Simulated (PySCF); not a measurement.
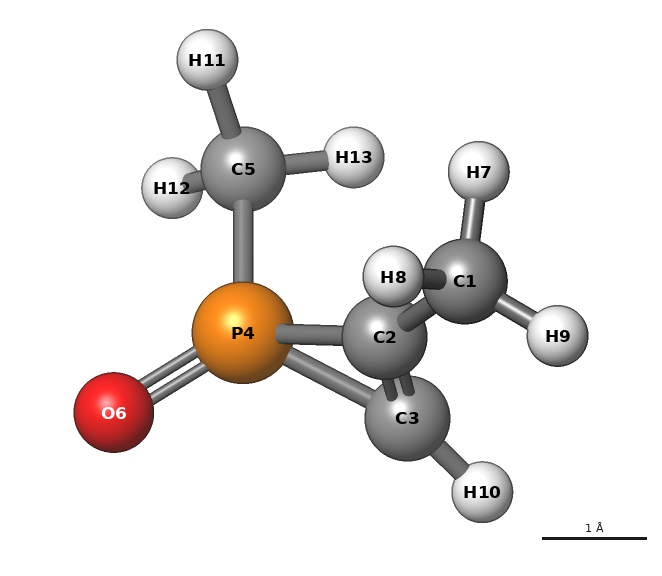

The view is orthographic, and the bar gives the scale. Geometry: a distorted geometry made from a computed GFN2-xTB structure, not a minimum.

Write Cartesian coordinates in Å in the frame of the picture: x to the right, y up, z towards the viewer, origin at the mean of the atomic positions.

```xyz
13
C4H7OP
C    1.15  -0.02   1.81
C    0.37  -0.56   0.61
C    0.59  -1.35  -0.45
P   -1.00  -0.52  -0.54
C   -1.00   1.07  -1.52
O   -2.25  -1.29  -0.36
H    1.28   1.04   1.61
H    0.46   0.03   2.67
H    2.05  -0.55   2.05
H    1.32  -2.06  -0.70
H   -1.35   2.13  -0.96
H   -1.69   0.89  -2.38
H    0.07   1.18  -1.84
```

Timing: the PBE0/pcSseg-1 NMR shielding run behind this (13 atoms in its input) took 12 s of wall time on one thread (processor not recorded).
